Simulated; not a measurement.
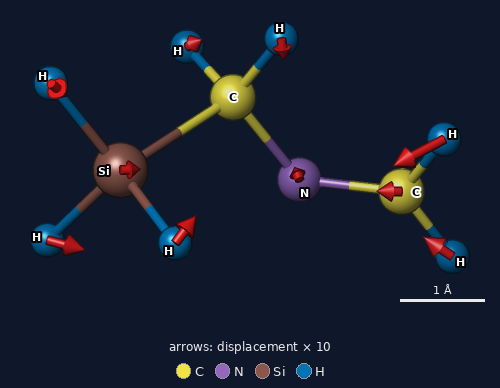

This is a relaxation of C2H7NSi. The starting structure is drawn; red arrows show the displacements, magnified 10 times. The two geometries are superimposed by the best rigid fit.

A ball-and-stick model, seen at a tilt.

The start comes from PBE-D4/def2-SVP.

Theory: RKS PBE0-D4/def2-TZVP.

Input file:
```yaml
crystal:
  periodic: [false, false, false]
  atoms:
    - {symbol: C, position_ang: [-0.647262, 1.897577, 0.376321]}
    - {symbol: N, position_ang: [-0.988182, 0.725189, 0.005975]}
    - {symbol: C, position_ang: [-0.298405, -0.412692, 0.561160]}
    - {symbol: Si, position_ang: [0.715088, -1.279279, -0.814302]}
    - {symbol: H, position_ang: [-1.153180, 2.776009, -0.070003]}
    - {symbol: H, position_ang: [0.144174, 2.101767, 1.142614]}
    - {symbol: H, position_ang: [-1.044596, -1.164716, 0.902177]}
    - {symbol: H, position_ang: [0.374957, -0.175811, 1.426675]}
    - {symbol: H, position_ang: [1.736506, -0.320603, -1.361314]}
    - {symbol: H, position_ang: [-0.192839, -1.730274, -1.922333]}
    - {symbol: H, position_ang: [1.419137, -2.474267, -0.226370]}
basis:
  gaussian: {orbitals: def2-TZVP}
hamiltonian: {xc: pbe0, dispersion: d4}
relax: {f_tol: 0.005, max_steps: 150}
```

### Which element moves most?

Hydrogen: up to 0.074 Å, against 0.032 Å for carbon.

### Describe the change and its energy.

H6 moves most after the best rigid fit: 0.074 Å. Largest moves by element: H 0.074 Å, C 0.032 Å, Si 0.026 Å, N 0.020 Å. Among the contacts that change: C3–Si4 1.916 → 1.892 Å, C1–H6 1.120 → 1.099 Å, C1–H5 1.108 → 1.089 Å, Si4–H11 1.506 → 1.488 Å. After 8 accepted moves (9 points after the start) the energy has fallen by 1.20 kcal/mol. Largest force component: 0.89 eV/Å at the start, 0.0042 eV/Å at the end. The line search rejected the trial step at point 3 of the run, counted from 0.

Cost: a run of the PBE0-D4/def2-TZVP relaxation behind this (11 atoms in its input) needed 43 s on 2 threads of Arm Neoverse V1. The command was `dft run in.yaml --threads 2 --pin off --events-out ev --progress --plain --max-ram 4352MiB`. The host was shared with other jobs. The program was a development build.
